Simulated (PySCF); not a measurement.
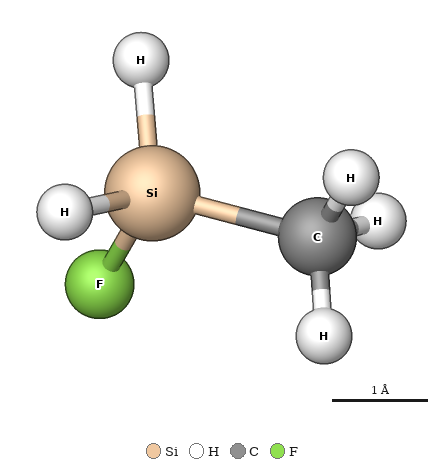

Figure 1. The input geometry (ball-and-stick view, seen at a tilt).

**CH5FSi: geometry relaxation**

- system: CH5FSi
- method: RKS PBE0-D4/def2-TZVP, density fitting (PySCF 2.14.0)

## Input file
```python
import json, numpy as np
from pyscf import gto, scf, dft, mp, cc
EV, BOHR = 27.211386245988, 0.529177210903
mol = gto.M(atom="""
Si -0.861226 0.821646 0.752270
H -1.897117 -0.120122 0.261134
H -1.522483 1.910823 1.520244
C 0.190200 1.494114 -0.612130
F 0.048668 0.024941 1.817669
H 0.970636 2.152439 -0.224000
H 0.649999 0.663913 -1.151250
H -0.424999 2.070902 -1.308986
""", basis="def2-tzvp", charge=0, spin=0, max_memory=8670, verbose=0)
def mean_field(mol, dm=None):
    mf = dft.RKS(mol, xc="pbe0").density_fit()
    mf.conv_tol = 1e-9; mf.grids.level = 4
    mf.kernel(dm0=dm)
    if not mf.converged: mf = mf.newton().run(mf.mo_coeff, mf.mo_occ)
    assert mf.converged
    return mf
def d4(mol):
    from pyscf.dispersion.dftd4 import DFTD4Dispersion
    real = gto.M(atom=[(mol.atom_pure_symbol(i), mol.atom_coord(i)) for i in range(8)], unit='B', charge=mol.charge, spin=None, basis='def2-svp', verbose=0)
    r = DFTD4Dispersion(real, xc="pbe0", atm=True).get_dispersion(grad=True); return r["energy"], r["gradient"]
def energy_and_gradient(mol, dm=None):
    mf = mean_field(mol, dm); e, g = d4(mol)
    return mf, (mf.e_tot + e) * EV, (mf.nuc_grad_method().kernel()[:8] + g) * EV / BOHR
out = {}
# rational-function steps on a BFGS-updated Hessian; the first Hessian (eV/A^2) comes from GFN2-xTB
H = np.load("h0.npy"); x = mol.atom_coords(unit="A").ravel(); dm = old = None; trust = 0.2; steps = []
for it in range(90):
    mol.set_geom_(x.reshape(-1, 3), unit="A"); mf, e, g = energy_and_gradient(mol, dm); g = g.ravel(); dm = mf.make_rdm1()
    print(f"relax step {it + 1}: E = {e:.6f} eV, largest force component {abs(g).max():.4f} eV/A", flush=True); steps.append([e, x.reshape(-1, 3).tolist(), (-g).reshape(-1, 3).tolist()])
    if abs(g).max() < 0.008: out['converged'] = True; break
    if old is not None:
        s, z = x - old[0], g - old[1]
        if s @ z > 1e-8: H = H + np.outer(z, z) / (s @ z) - np.outer(H @ s, H @ s) / (s @ H @ s)
        trust = max(0.03, trust / 2) if e > old[2] + 1e-4 else min(0.35, trust * 1.3)
    w, V = np.linalg.eigh(H); w = np.maximum(abs(w), 0.08); f = V.T @ g; M = np.diag(np.append(w, 0.0)); M[-1, :-1] = M[:-1, -1] = f
    dx = V @ (-f / (w - np.linalg.eigvalsh(M)[0])); big = np.linalg.norm(dx.reshape(-1, 3), axis=1).max(); dx *= min(1, trust / big)
    old = (x, g, e); x = x + dx
out.update(energy=e, forces=steps[-1][2], positions=steps[-1][1], steps=steps)
out['s2'] = mf.spin_square()[0]; out['nelec'] = mol.nelec
print(f"Total energy {out['energy']:.6f} eV, <S^2> {out['s2']:.4f}")
json.dump(out, open("out.json", "w"), default=float)
```

Launch command:
```bash
OMP_NUM_THREADS=4 python run.py
```

## Output
```
relax step 1: E = -11709.602247 eV, largest force component 0.4609 eV/A
relax step 2: E = -11709.607511 eV, largest force component 0.1569 eV/A
relax step 3: E = -11709.609675 eV, largest force component 0.0320 eV/A
relax step 4: E = -11709.609730 eV, largest force component 0.0158 eV/A
relax step 5: E = -11709.609738 eV, largest force component 0.0041 eV/A
```

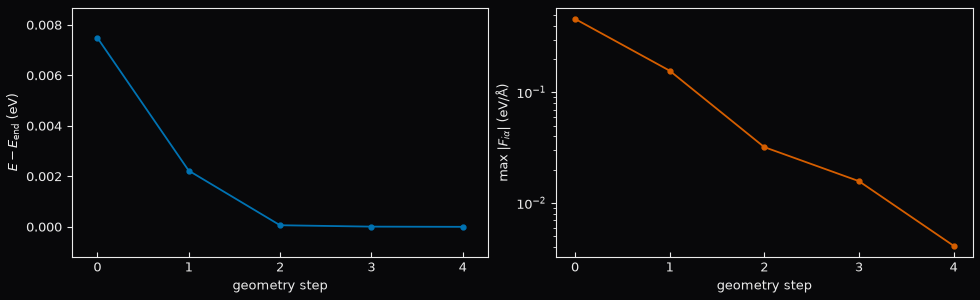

Figure 2. Progress of the relaxation, step by step (the first geometry is step 0 here and step 1 in the log).

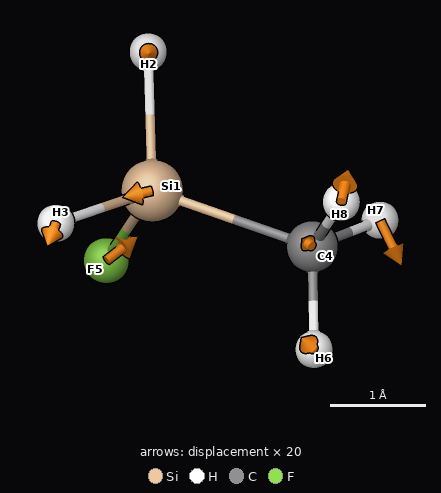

Figure 3. The starting structure with the displacements as orange arrows, magnified 20 times (ball-and-stick view, seen at a tilt). The two geometries are laid on each other by the best rigid fit. Over 4 geometry steps the energy falls by 0.007 eV. Largest force component: 0.46 eV/Å at the start, 0.0041 eV/Å at the end. The largest move after the best rigid fit is that of H7, 0.028 Å. By element the largest moves are H 0.028 Å, F 0.024 Å, Si 0.017 Å, C 0.010 Å. Among the contacts that change: Si1–F5 1.612 → 1.605 Å, Si1–C4 1.849 → 1.853 Å. (Atoms are counted from 1 in the order of the input.)

```
Total energy -11709.609738 eV, <S^2> 0.0000
```

## Trajectory as extended XYZ (Å, eV, eV/Å), 5 frames, from step=1 to step=5
```
8
Properties=species:S:1:pos:R:3:forces:R:3 step=1 energy=-11709.60225
Si   -0.8612    0.8216    0.7523   -0.0580   0.0766   0.4609
H    -1.8971   -0.1201    0.2611    0.0401  -0.0359  -0.0640
H    -1.5225    1.9108    1.5202    0.0013  -0.0038  -0.0597
C     0.1902    1.4941   -0.6121   -0.0329  -0.0683   0.0277
F     0.0487    0.0249    1.8177   -0.0694   0.0596  -0.2361
H     0.9706    2.1524   -0.2240    0.0136  -0.0524  -0.0117
H     0.6500    0.6639   -1.1513    0.0924   0.0732  -0.1018
H    -0.4250    2.0709   -1.3090    0.0125  -0.0501  -0.0136
8
Properties=species:S:1:pos:R:3:forces:R:3 step=2 energy=-11709.60751
Si   -0.8725    0.8359    0.7741    0.0623  -0.1569  -0.1331
H    -1.8938   -0.1107    0.2550   -0.0212   0.0298   0.0362
H    -1.5322    1.9278    1.5302    0.0131   0.0089   0.0457
C     0.1852    1.4838   -0.6016   -0.0198   0.0657   0.0022
F     0.0611    0.0105    1.7852   -0.0468   0.0411   0.0679
H     0.9603    2.1512   -0.2178    0.0024   0.0027  -0.0175
H     0.6682    0.6653   -1.1400   -0.0055   0.0030   0.0079
H    -0.4273    2.0456   -1.3127    0.0162   0.0040  -0.0084
8
Properties=species:S:1:pos:R:3:forces:R:3 step=3 energy=-11709.60967
Si   -0.8677    0.8252    0.7709   -0.0320   0.0195  -0.0205
H    -1.8975   -0.1146    0.2599   -0.0043  -0.0007   0.0057
H    -1.5206    1.9222    1.5296   -0.0013  -0.0014  -0.0029
C     0.1865    1.4829   -0.6036    0.0208  -0.0110  -0.0043
F     0.0489    0.0128    1.8052    0.0248  -0.0222   0.0225
H     0.9612    2.1502   -0.2197   -0.0024   0.0050  -0.0032
H     0.6713    0.6696   -1.1488   -0.0035   0.0072   0.0029
H    -0.4284    2.0463   -1.3111   -0.0016   0.0024   0.0014
8
Properties=species:S:1:pos:R:3:forces:R:3 step=4 energy=-11709.60973
Si   -0.8674    0.8229    0.7729    0.0056  -0.0023   0.0158
H    -1.9015   -0.1142    0.2659    0.0003  -0.0006  -0.0033
H    -1.5167    1.9203    1.5339    0.0014  -0.0010  -0.0003
C     0.1874    1.4812   -0.6014   -0.0014  -0.0015  -0.0044
F     0.0511    0.0059    1.8043   -0.0064   0.0047  -0.0064
H     0.9608    2.1503   -0.2177   -0.0019  -0.0007   0.0011
H     0.6729    0.6689   -1.1467    0.0016   0.0009  -0.0014
H    -0.4285    2.0442   -1.3084    0.0012  -0.0010   0.0006
8
Properties=species:S:1:pos:R:3:forces:R:3 step=5 energy=-11709.60974
Si   -0.8665    0.8209    0.7756    0.0018  -0.0041   0.0030
H    -1.9011   -0.1152    0.2676    0.0006   0.0004   0.0001
H    -1.5149    1.9184    1.5372    0.0005   0.0003   0.0007
C     0.1878    1.4791   -0.5993    0.0004   0.0016   0.0005
F     0.0514    0.0029    1.8064   -0.0028   0.0027  -0.0034
H     0.9599    2.1498   -0.2158   -0.0007  -0.0008  -0.0001
H     0.6748    0.6675   -1.1443    0.0003  -0.0002   0.0000
H    -0.4288    2.0410   -1.3067    0.0001  -0.0012   0.0007
```

## Summary

```csv
quantity,value
outcome,converged
total energy,−11709.6097 eV
largest force (length of the vector) at the end,0.005 eV/Å
hardware,"4 threads of Intel Xeon @ 2.50GHz, 180 GiB of memory available, shared host"
wall time,62 s (CPU time 3.4 min)
peak memory,1.3 GiB
```
